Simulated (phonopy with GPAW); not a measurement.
# Atomic motion in the optical modes of PtSe₂

A single layer of PtSe₂ with a hexagonal cell, 2.8 Å from its lowest to its highest nuclei, a = 3.650 Å in the plane. The arrows show how the atoms move in two of the vibrations at the zone centre; half a period later all arrows turn round. Modes computed with LDA in GPAW and phonopy from the forces in 1 × 1 × 1 supercells with displaced atoms (15 × 15 × 1 k-points for the unit cell).

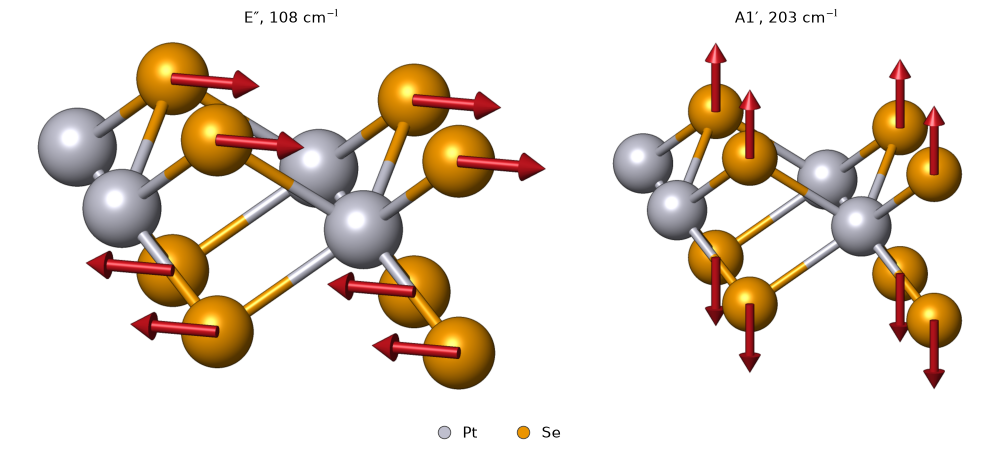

The E″ mode at 108 cm⁻¹ is twofold, so the motion can also point elsewhere; in it the Pt atom stays at rest and the Se atoms move. The A1′ mode at 203 cm⁻¹: only Se atoms move.

Run time: 7.2 min on 2 MPI ranks of Arm Neoverse V1, shared host (GPAW, forces on displaced supercells, LDA, PtSe2, 3 atoms, k-mesh 15×15×1, supercell 1×1×1).
